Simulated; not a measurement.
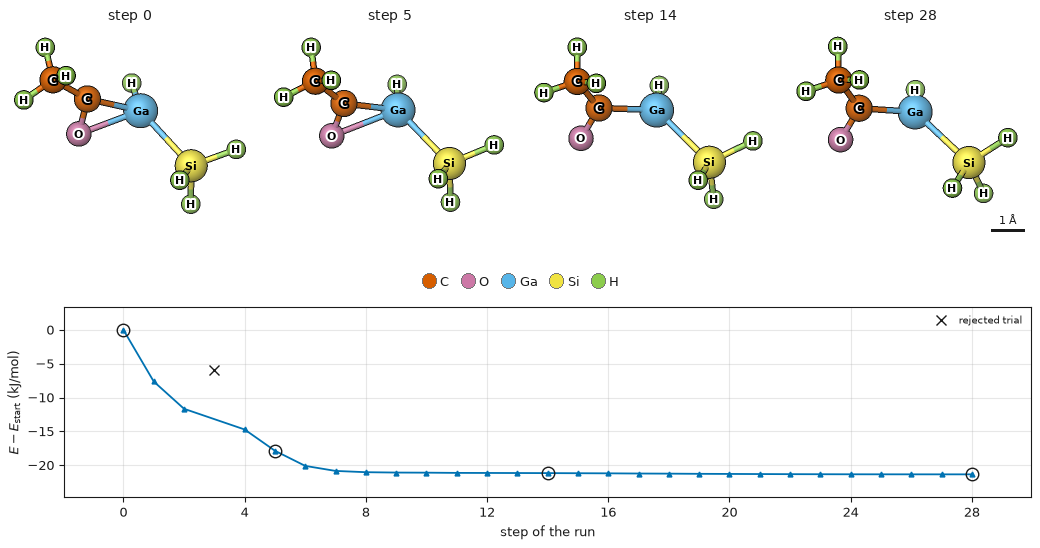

Frames of a relaxation of C$_{2}$H$_{7}$GaOSi, marked on the history of the run. The picture is a ball-and-stick view, seen from a free direction.

The start comes from GFN2-xTB.

These are results of an electronic-structure code, RKS PBE0-D4/def2-TZVP, not measurements. (force threshold 0.005 eV/Å; at most 150 steps)

Question: Describe the path.

Answer: Over 27 accepted moves (28 points after the start) the energy falls by 21.4 kJ/mol. The largest force component goes from 1.5 to 0.003 eV/Å. The line search rejected the trial step at point 3 of the run, counted from 0. The atom that moves furthest after the best rigid fit is an H atom (0.65 Å). By element the largest moves are H 0.65 Å, O 0.59 Å, C 0.42 Å, Ga 0.19 Å, Si 0.14 Å. Some distances before and after: Ga–O 2.083 → 2.498 Å, C–O 1.268 → 1.220 Å, Ga–H 1.599 → 1.569 Å, H–Si 1.473 → 1.489 Å. Bond angles that change, for instance: C–C–Ga 166.1° → 138.2°, O–C–Ga 75.5° → 99.2°, C–Ga–H 102.6° → 115.7°. From step 0 to 5: the O atom moves most (0.25 Å), energy −17.9 kJ/mol. From step 5 to 14: the O atom moves most (0.34 Å), energy −3.30 kJ/mol. From step 14 to 28: an H atom moves most (0.38 Å), energy −0.18 kJ/mol.

```json
{"step": "0", "E − E(0), kJ/mol": "0.00", "largest force component, eV/Å": "1.4860", "note": ""}
{"step": "1", "E − E(0), kJ/mol": "-7.63", "largest force component, eV/Å": "1.4259", "note": ""}
{"step": "2", "E − E(0), kJ/mol": "-11.66", "largest force component, eV/Å": "1.0497", "note": ""}
{"step": "3", "E − E(0), kJ/mol": "-5.86", "largest force component, eV/Å": "2.1789", "note": "rejected"}
{"step": "4", "E − E(0), kJ/mol": "-14.72", "largest force component, eV/Å": "0.2956", "note": ""}
{"step": "5", "E − E(0), kJ/mol": "-17.87", "largest force component, eV/Å": "0.2463", "note": ""}
{"step": "6", "E − E(0), kJ/mol": "-20.10", "largest force component, eV/Å": "0.1364", "note": ""}
{"step": "7", "E − E(0), kJ/mol": "-20.85", "largest force component, eV/Å": "0.0713", "note": ""}
{"step": "8", "E − E(0), kJ/mol": "-21.04", "largest force component, eV/Å": "0.0584", "note": ""}
{"step": "9", "E − E(0), kJ/mol": "-21.09", "largest force component, eV/Å": "0.0486", "note": ""}
{"step": "10", "E − E(0), kJ/mol": "-21.10", "largest force component, eV/Å": "0.0587", "note": ""}
{"step": "11", "E − E(0), kJ/mol": "-21.14", "largest force component, eV/Å": "0.0187", "note": ""}
{"step": "12", "E − E(0), kJ/mol": "-21.15", "largest force component, eV/Å": "0.0053", "note": ""}
{"step": "13", "E − E(0), kJ/mol": "-21.16", "largest force component, eV/Å": "0.0111", "note": ""}
{"step": "14", "E − E(0), kJ/mol": "-21.17", "largest force component, eV/Å": "0.0146", "note": ""}
{"step": "15", "E − E(0), kJ/mol": "-21.19", "largest force component, eV/Å": "0.0229", "note": ""}
{"step": "16", "E − E(0), kJ/mol": "-21.20", "largest force component, eV/Å": "0.0229", "note": ""}
{"step": "17", "E − E(0), kJ/mol": "-21.23", "largest force component, eV/Å": "0.0345", "note": ""}
{"step": "18", "E − E(0), kJ/mol": "-21.25", "largest force component, eV/Å": "0.0334", "note": ""}
{"step": "19", "E − E(0), kJ/mol": "-21.28", "largest force component, eV/Å": "0.0328", "note": ""}
{"step": "20", "E − E(0), kJ/mol": "-21.29", "largest force component, eV/Å": "0.0495", "note": ""}
{"step": "21", "E − E(0), kJ/mol": "-21.31", "largest force component, eV/Å": "0.0397", "note": ""}
{"step": "22", "E − E(0), kJ/mol": "-21.32", "largest force component, eV/Å": "0.0201", "note": ""}
{"step": "23", "E − E(0), kJ/mol": "-21.34", "largest force component, eV/Å": "0.0092", "note": ""}
{"step": "24", "E − E(0), kJ/mol": "-21.34", "largest force component, eV/Å": "0.0134", "note": ""}
{"step": "25", "E − E(0), kJ/mol": "-21.35", "largest force component, eV/Å": "0.0094", "note": ""}
{"step": "26", "E − E(0), kJ/mol": "-21.35", "largest force component, eV/Å": "0.0056", "note": ""}
{"step": "27", "E − E(0), kJ/mol": "-21.35", "largest force component, eV/Å": "0.0057", "note": ""}
{"step": "28", "E − E(0), kJ/mol": "-21.35", "largest force component, eV/Å": "0.0030", "note": ""}
```

The PBE0-D4/def2-TZVP relaxation behind this (12 atoms in its input) took 2.1 min of wall time on 4 threads of Arm Neoverse V2. Launch command: `dft run in.yaml --threads 4 --pin off --events-out ev --progress --plain --max-ram 10444MiB`. The host was shared, so the time is rough. The program was a development build.
